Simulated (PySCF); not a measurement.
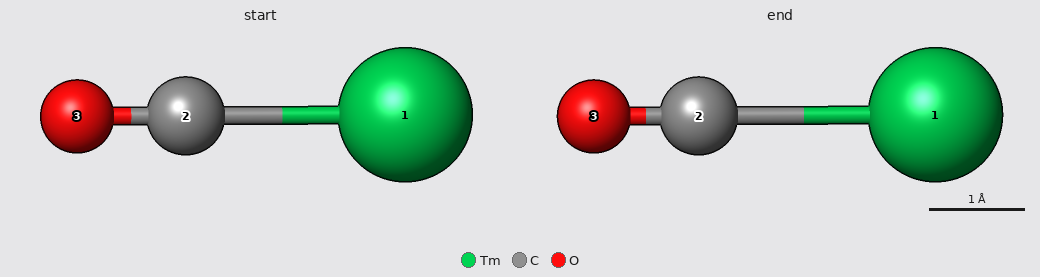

The structure of TmCO (charge +3) before (left) and after (right) a relaxation, at one scale.

The picture is a ball-and-stick view, seen face on.

Computed with RKS PBE0, Tm lcecp-1-SVP with ECP58, C def2-SVP, O def2-SVP; non-relativistic Hamiltonian with scalar-relativistic core potentials; density fitting (PySCF). (symmetry kept (C∞v))

Question: Describe what moved and what it gained.

Answer: The atom that moves furthest after the best rigid fit is Tm1 (0.11 Å). Largest moves by element: Tm 0.11 Å, C 0.07 Å, O 0.03 Å. Some distances before and after: Tm1–C2 2.328 → 2.510 Å, C2–O3 1.150 → 1.111 Å. Over 6 geometry steps the energy falls by 5.58 kcal/mol. The largest force component goes from 6.7 to 0.001 eV/Å.
